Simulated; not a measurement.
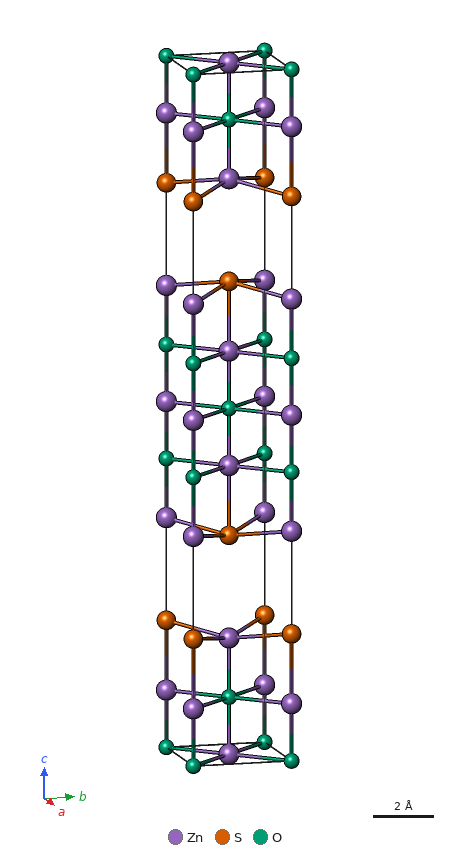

Structure drawing (ball-and-stick), viewed slightly off an axis. Thin lines show the conventional unit cell, with boundary atoms drawn in all their periodic places. Cell: a = 3.41 Å, b = 3.41 Å, c = 23.61 Å, α = 90.00°, β = 90.00°, γ = 90.00°.

Starting structure: a structure type filled with these elements by a generator (whether the compound takes this form wasn't checked). Earlier steps of the study, as a rule a relaxation of our own, may have changed the cell and positions, so they can lie some per cent off the listed ones. The program was used for an electronic-structure calculation on it.

Q: What structure is drawn here?

A: The solid is Zn$_{5}$S$_{2}$O$_{3}$. It belongs to space group I4/mmm (No. 139) and has a body-centred tetragonal lattice. Cell content 10 Zn, 4 S, 6 O; Z = 2. Taking every contact within bonding distance, one finds Zn 5 to 6 (mean 5.6), S 5 and O 6.

The calculation used DFT PBE, scalar-relativistic, plane waves, PAW, with E_cut = 420 eV, k-points about 0.19 Å⁻¹ apart, Gaussian smearing of 0.01 eV, no spin polarisation.

Q: What is the band gap, if any?

A: A semiconductor at this level, with a gap of 0.14 eV, indirect.

Q: What does a Bader analysis give?

A: Zn +1.04 to +1.24 e; S -0.93 e; O -1.25 e.

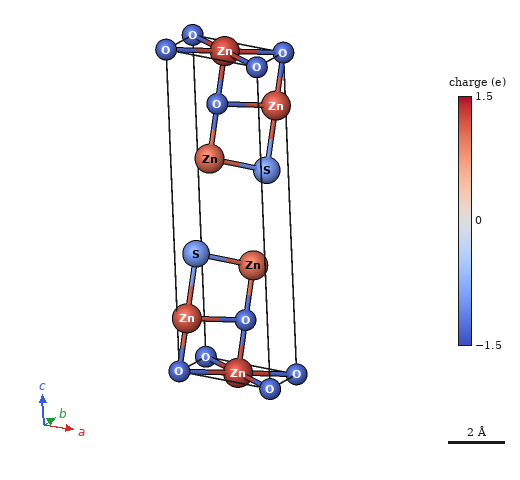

The atoms coloured by those charges. The run's cell of 10 atoms is drawn in a reduced setting, so axes and origin can differ from the first picture.

Q: Is the structure relaxed at this level of theory?

A: Yes. The largest force is 0.01 eV/Å. The pressure is 0.0 GPa, close to zero.

The PBE single point behind this (10 atoms in its input) took 4.5 min (wall time) on 4 threads of Intel Xeon at 2.5 GHz (Skylake/Cascade Lake), with a peak memory of 2.6 GiB. Launch command: `dft run input.yaml --threads 4 --pin off --max-ram 8192MiB --backend cpu --events-out ev --progress --plain --runs-dir out`. The host was shared, and the program was a development build.
